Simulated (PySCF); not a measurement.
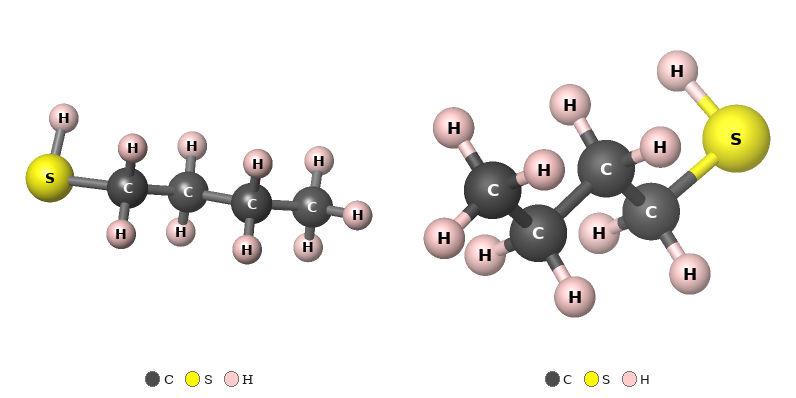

The same structure drawn twice, from different directions.

Which formula does it have?

C₄H₁₀S, 15 atoms: 4 carbon, 10 hydrogen and 1 sulfur.

What is the point group of this geometry?

C1.

Write the SMILES.

CCCCS

Count the bonded pairs by element.

9 C–H, 3 C–C, 1 C–S, 1 S–H.

Does it have rings?

It has no ring.

The parts below concern this one geometry. Atoms keep their numbers from picture to picture. The computed structure is the end point of a PBE0-D3(BJ)/def2-SVP optimisation. No frequency run is at hand to confirm it as a minimum.

Bond orders

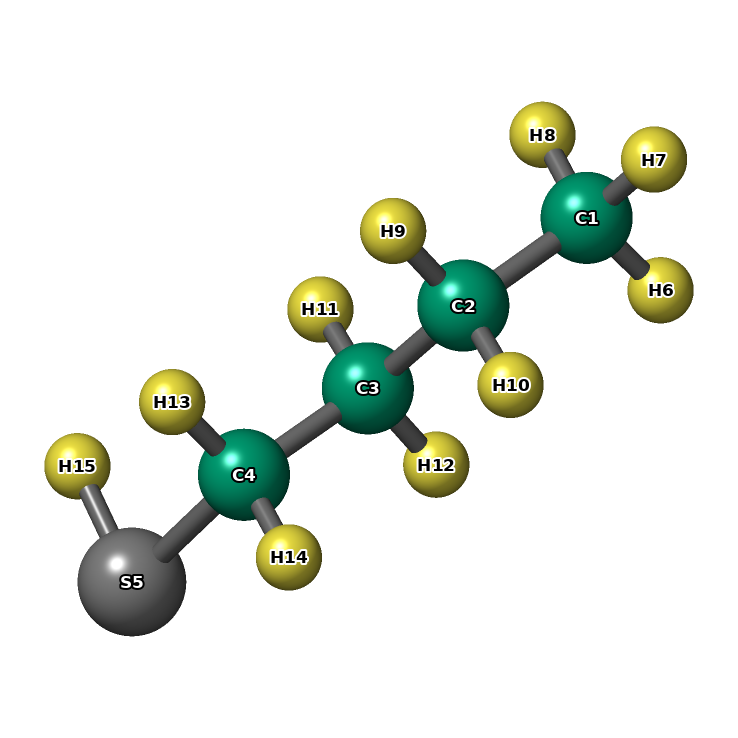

The thickness of each stick grows with its Mayer bond order. No frequency run is at hand to confirm it as a minimum. Computed with PBE0/pcSseg-1 (PySCF 2.14.0).

List the Mayer bond orders of C1–C2, C1–H6, C1–H7, C1–H8, C2–C3, C2–H9, C2–H10, C3–C4, C3–H11, C3–H12, C4–S5, C4–H13, C4–H14, S5–H15.

```csv
bond,Mayer order,length (Å)
C1–C2,1.06,1.520
C1–H6,0.96,1.102
C1–H7,0.97,1.100
C1–H8,0.97,1.102
C2–C3,1.02,1.524
C2–H9,0.95,1.104
C2–H10,0.95,1.104
C3–C4,1.00,1.519
C3–H11,0.95,1.105
C3–H12,0.95,1.103
C4–S5,1.04,1.819
C4–H13,0.94,1.102
C4–H14,0.94,1.102
S5–H15,0.93,1.351
```

NMR shielding

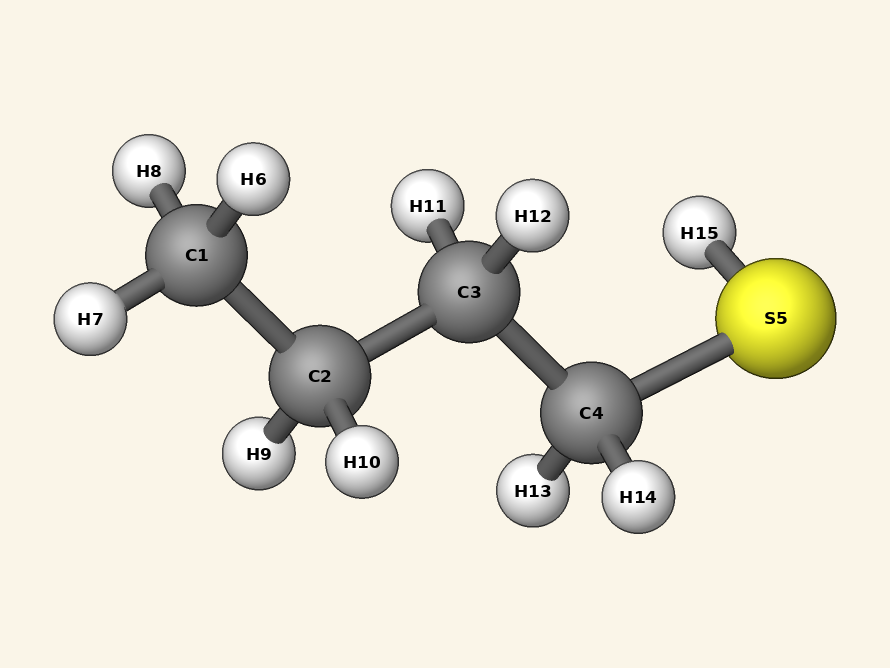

No frequency run is at hand to confirm it as a minimum. Properties computed with GIAO PBE0/pcSseg-1 NMR shielding, non-relativistic, gas phase (PySCF 2.14.0). Principal shieldings σ11 ≤ σ22 ≤ σ33, span Ω = σ33 − σ11, skew κ = 3(σiso − σ22)/Ω.

Give the shielding tensors of the S atoms.

```
atom    σ11    σ22    σ33   σiso      Ω     κ
  S5  429.3  500.5  791.8  573.9  362.5  0.61
```

Shieldings and span in ppm.

Electronic properties

No frequency run is at hand to confirm it as a minimum. Method: PBE0/pcSseg-1, gas phase (PySCF 2.14.0).

Computed properties:

- dipole moment: 1.87 D
- HOMO energy (Kohn–Sham orbital): −6.75 eV
- LUMO energy (Kohn–Sham orbital): 0.65 eV
- HOMO–LUMO gap: 7.39 eV

Charges

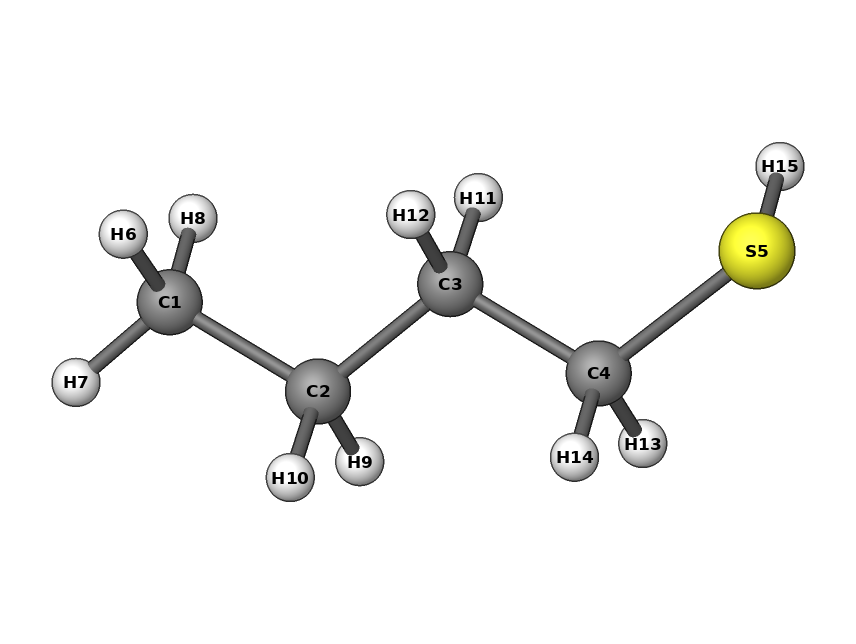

The questions are on Hirshfeld charges. No frequency run is at hand to confirm it as a minimum. Method: PBE0/pcSseg-1, gas phase (PySCF 2.14.0).

List the Hirshfeld charges.

```
atom  value (e)
  C1      −0.11
  C2      −0.06
  C3      −0.07
  C4      −0.07
  S5      −0.07
  H6       0.04
  H7       0.04
  H8       0.04
  H9       0.03
 H10       0.04
 H11       0.03
 H12       0.03
 H13       0.04
 H14       0.04
 H15       0.05
```

Wall-clock times with 15 atoms in the input: PBE0/pcSseg-1 NMR shielding, 14 s; PBE0-D3(BJ)/def2-SVP geometry optimisation, 16 s. They ran on one thread (processor not recorded). Each time covers all that its run computed.
